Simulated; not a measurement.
A series of calculations on BSiPNH7

**1. Relaxation**

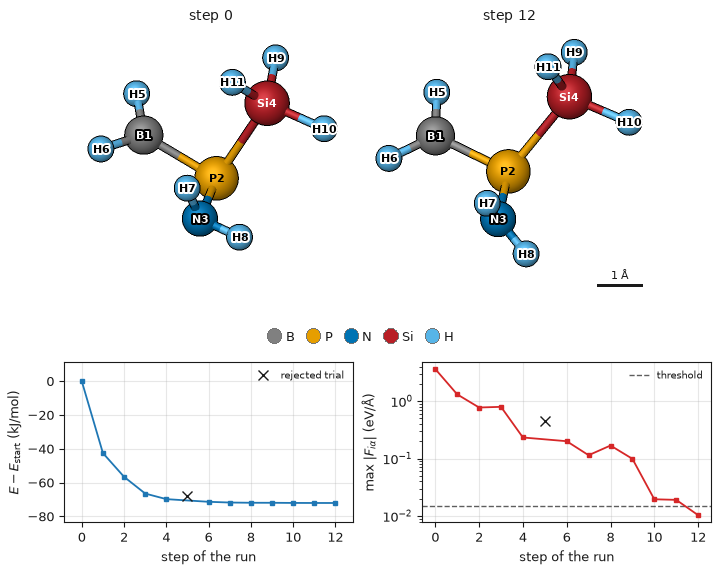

First and last geometry of a relaxation of BSiPNH7, with the history of the run. A ball-and-stick model, seen at a tilt.

The run was meant to prepare an end point of a later path (torsion) calculation, from a guessed geometry; whether the relaxed structure still is that end point isn't judged here.

Level of theory: RHF/def2-SVP.

Input
```yaml
crystal:
  periodic: [false, false, false]
  atoms:
    - { symbol: B, position_ang: [-0.995, 1.4581, 0.0733] }
    - { symbol: P, position_ang: [-1.128, -0.4289, 0.1666] }
    - { symbol: "N", position_ang: [-0.2427, -0.5506, 1.7029] }
    - { symbol: Si, position_ang: [0.6946, -0.7349, -1.164] }
    - { symbol: H, position_ang: [-1.3504, 2.0426, -0.9564] }
    - { symbol: H, position_ang: [-0.7197, 2.1571, 1.0] }
    - { symbol: H, position_ang: [0.7157, -0.0222, 1.643] }
    - { symbol: H, position_ang: [0.0751, -1.5419, 1.8388] }
    - { symbol: H, position_ang: [0.2451, -0.4175, -2.5043] }
    - { symbol: H, position_ang: [1.0508, -2.1481, -1.0483] }
    - { symbol: H, position_ang: [1.72, 0.1294, -0.7309] }
basis:
  gaussian: { orbitals: def2-SVP }
hamiltonian:
  xc: hf
relax:
  f_tol: 0.015
  max_steps: 40
output:
  orbitals: {}
```

Launched with:
```bash
dft run input.yaml --threads 1 --pin off --max-ram 2048MiB --backend cpu --events-out ev --progress --plain --runs-dir out
```

Question: What do the curves and the structures tell?

Answer: It converged. Over 11 accepted moves (12 points after the start) the energy falls by 72.0 kJ/mol. Largest force component: 3.6 eV/Å at the start, 0.01 eV/Å at the end. The line search rejected the trial step at point 5 of the run, counted from 0. The largest moves after the best rigid fit, 0.55 Å, are those of H6 and H11. By element the largest moves are H 0.55 Å, P 0.41 Å, B 0.18 Å, N 0.18 Å, Si 0.18 Å. Some distances before and after: N3–H7 1.096 → 1.001 Å, Si4–H11 1.409 → 1.485 Å, P2–N3 1.777 → 1.709 Å, N3–H8 1.050 → 1.001 Å. Among the angles between lasting bonds that change: B1–P2–N3 94.3° → 109.6°, B1–P2–Si4 92.8° → 106.6°, N3–P2–Si4 95.6° → 108.1°.

```tsv
step	E − E(0), kJ/mol	largest force component, eV/Å	note
0	0.00	3.6205	
1	-42.49	1.3126	
2	-56.53	0.7748	
3	-66.43	0.7958	
4	-69.74	0.2330	
5	-67.99	0.4444	rejected
6	-71.31	0.2005	
7	-71.75	0.1144	
8	-71.88	0.1687	
9	-71.90	0.0990	
10	-71.98	0.0196	
11	-72.01	0.0191	
12	-72.02	0.0103
```

Limits of the set-up: Hartree-Fock leaves out electron correlation.

**2. Relaxation**

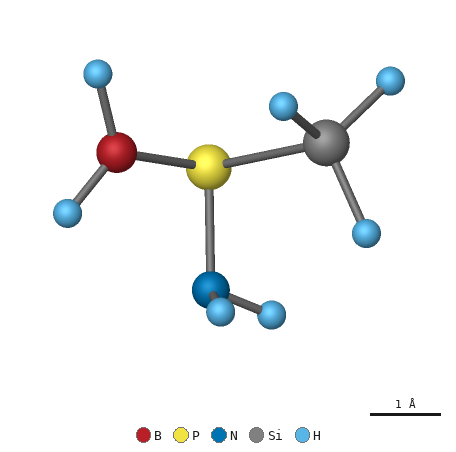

This is the input geometry for a relaxation of BSiPNH$_{7}$. A ball-and-stick model, seen at a tilt.

The run was meant to prepare an end point of a later path (torsion) calculation, from a guessed geometry; whether the relaxed structure still is that end point isn't judged here.

Method: RHF/def2-SVP.

Input
```yaml
crystal:
  periodic: [false, false, false]
  atoms:
    - { symbol: B, position_ang: [-0.995, 1.4581, 0.0733] }
    - { symbol: P, position_ang: [-1.128, -0.4289, 0.1666] }
    - { symbol: "N", position_ang: [-0.2427, -0.5506, 1.7029] }
    - { symbol: Si, position_ang: [0.6946, -0.7349, -1.164] }
    - { symbol: H, position_ang: [-1.3504, 2.0426, -0.9564] }
    - { symbol: H, position_ang: [-0.7197, 2.1571, 1.0] }
    - { symbol: H, position_ang: [0.7157, -0.0222, 1.643] }
    - { symbol: H, position_ang: [0.0751, -1.5419, 1.8388] }
    - { symbol: H, position_ang: [1.75352, -1.15462, -0.26861] }
    - { symbol: H, position_ang: [0.99047, 0.56882, -1.75575] }
    - { symbol: H, position_ang: [0.39187, -1.72053, -2.12469] }
basis:
  gaussian: { orbitals: def2-SVP }
hamiltonian:
  xc: hf
relax:
  f_tol: 0.015
  max_steps: 40
```

Launched with:
```bash
dft run input.yaml --threads 1 --pin off --max-ram 2048MiB --backend cpu --events-out ev --progress --plain --runs-dir out
```

> Predict the outcome.

Over 20 accepted moves (26 points after the start) the energy falls by 20.4 kcal/mol. The largest force component goes from 3.5 to 0.01 eV/Å. The line search rejected the trial steps at points 7, 9, 17, 21, 23, 25 of the run, counted from 0. The largest moves after the best rigid fit, 1.21 Å, are those of H9 and H10. Largest moves by element: H 1.21 Å, P 0.42 Å, B 0.31 Å, Si 0.21 Å, N 0.20 Å. Near-neighbour distances that change, for instance: N3–H7 1.096 → 1.001 Å, Si4–H11 1.409 → 1.481 Å, P2–N3 1.777 → 1.709 Å, N3–H8 1.050 → 1.000 Å. Bond angles that change, for instance: B1–P2–N3 94.3° → 109.6°, B1–P2–Si4 92.8° → 106.9°, N3–P2–Si4 95.6° → 108.1°. Among other motions, groups turn about P2–Si4 by about 55°.

Step by step:

```csv
step,"E − E(0), kcal/mol","largest force component, eV/Å",note
0,0.00,3.4747,
1,-11.35,1.1960,
2,-14.68,0.8490,
3,-16.69,1.0484,
4,-17.64,0.4102,
5,-17.68,0.5164,
6,-18.26,0.1974,
7,-18.15,0.5002,rejected
8,-18.49,0.0845,
9,-18.42,0.3977,rejected
10,-18.62,0.0585,
11,-18.71,0.0399,
12,-18.81,0.0894,
13,-18.92,0.1744,
14,-19.04,0.2636,
15,-19.06,0.4762,
16,-19.95,0.1560,
17,-19.73,0.3068,rejected
18,-20.19,0.0493,
19,-20.28,0.0732,
20,-20.36,0.1386,
21,-20.35,0.0921,rejected
22,-20.40,0.0689,
23,-20.39,0.0739,rejected
24,-20.41,0.0225,
25,-20.40,0.0554,rejected
26,-20.42,0.0101,
```

The structure at the end:

```xyz
11

B    -0.9175    1.7078    0.2325
P    -0.8034   -0.1581    0.1821
N    -0.2892   -0.7422    1.7036
Si    0.7852   -0.6793   -1.3452
H    -0.9774    2.2929   -0.8122
H    -1.0366    2.2919    1.2700
H     0.6365   -0.5511    2.0336
H    -0.6014   -1.6565    1.9633
H     2.1420   -0.2354   -0.9363
H     0.4244   -0.0453   -2.6336
H     0.8229   -2.1518   -1.5026
```

The end point in the same view:

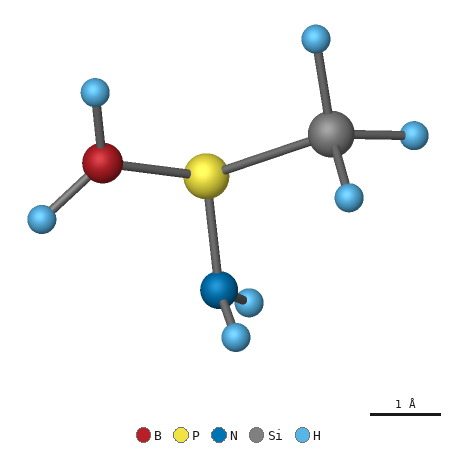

Limits of the set-up: Hartree-Fock leaves out electron correlation.

**3. Path**

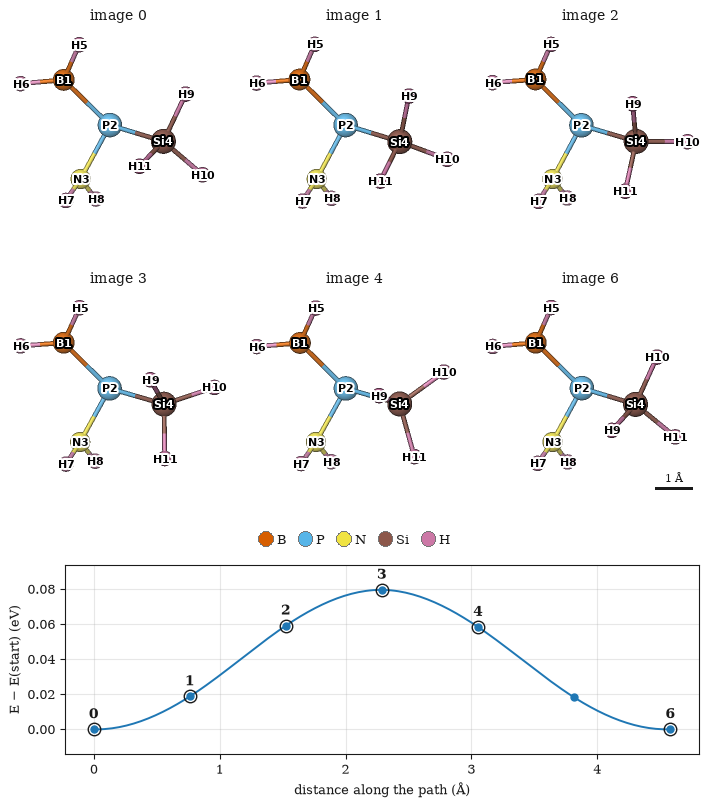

A search for the minimum-energy path of BSiPNH7 by the nudged elastic band. Images are numbered from 0 (start) to 6 (end). The picture is a ball-and-stick view, seen from a free direction.

The calculation used an electronic-structure code, RHF/def2-SVP. Settings: 5 movable images; climbing image; force threshold 0.05 eV/Å; iteration limit 60; starting path by image-dependent pair potential.

Describe the mechanism and the energy profile.

The barrier is about 0.080 eV in both directions, with image 3 at the top; the ends have the same energy. The motion is a rotation about the P2–Si4 bond by about 120°. No bond forms or breaks between the ends. Bond angles that change up to the highest image, for instance: P2–Si4–H11 112.9° → 106.9°, P2–Si4–H9 108.5° → 113.1°. The band converged in 5 iterations, with a climbing image at the top. At the top, the vibrational analysis gives one imaginary mode (145i cm⁻¹), as a transition state must have.

Limits of the set-up: Hartree-Fock leaves out electron correlation.

Cost: 4 timed runs behind this needed 33 s to 1.7 min of wall time each, on one thread of Arm Neoverse V1. The hosts were shared, and the program was a development build.
